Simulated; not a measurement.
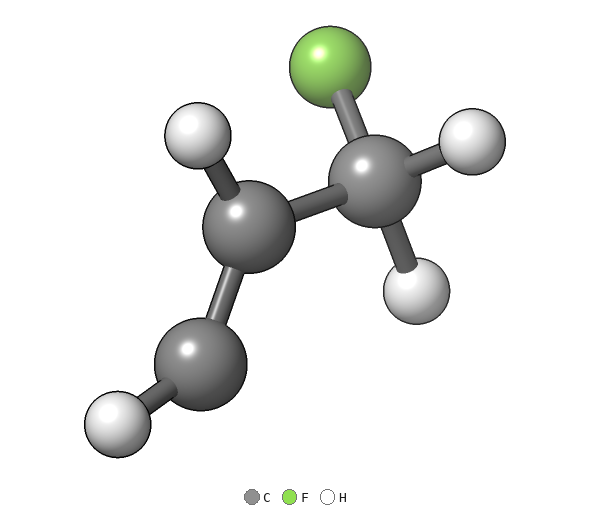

State: neutral, doublet. Geometry: relaxed with PBE0-D4/def2-TZVP with one coordinate held away from its value at the minimum. Properties computed with UKS PBE0-D4/def2-TZVP.

What does the calculation give?

The species is C₃H₄F (`[H]/[C]=C/CF`).
- dipole moment: 1.73 D
- ⟨S²⟩ of the determinant: 0.764
- dispersion correction: −8.5 kJ/mol

Timing: the run behind this (8 atoms in its input) needed 9 s of wall time on 4 threads (processor not recorded). The program was a development build.
